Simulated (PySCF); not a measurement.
Single-point calculation of CHO$_{2}$

- system: CHO$_{2}$, multiplicity 2, SMILES [O]C=O
- method: M06-2X/STO-3G, UKS (PySCF 2.14.0)

The geometry comes from this level: PBE0-D4/def2-TZVP.

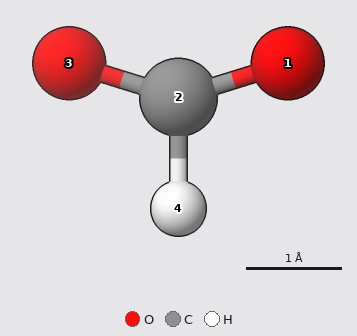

**Figure 1.** The structure as given in the input (ball-and-stick view, seen on its broad side; atoms are numbered from 1 in the order of the input).

**The input (job.py)**
```python
# [O]C=O
from pyscf import gto, dft

mol = gto.Mole()
mol.atom = 'O -1.139100 0.040200 0.481900; C -0.004500 -0.097700 0.071000; O 1.014500 -0.755200 0.138000; H 0.184800 0.752600 -0.711300'
mol.charge = 0
mol.verbose = 3
mol.spin = 1
mol.basis = 'sto-3g'
mol.max_memory = 1860
mol.build()

mf = dft.UKS(mol)
mf.xc = 'm06-2x'
mf.grids.level = 5
mf.conv_tol = 1e-10
mf.kernel()
if not mf.converged:
    mf = mf.newton().run(mf.mo_coeff, mf.mo_occ)

e_final = mf.e_tot
print('E = %.10f Eh' % e_final)
```

Hardware: 1 thread of Arm Neoverse V2, 24 GiB of memory available, shared host.

Launch command:
```bash
OMP_NUM_THREADS=1 python job.py
```

**What the program printed**
```
WARN: HOMO -0.24284040874285 >= LUMO -0.242840408742846

converged SCF energy = -186.452187221391  <S^2> = 0.75696249  2S+1 = 2.0069504
E = -186.4521872214 Eh
```

**Results in brief**

```csv
quantity,value
outcome,converged
total energy,−186.452187 hartree
basis functions,16
⟨S²⟩,0.757
dipole moment,1.21 D
wall time,7.2 s
peak memory,0.2 GiB
```
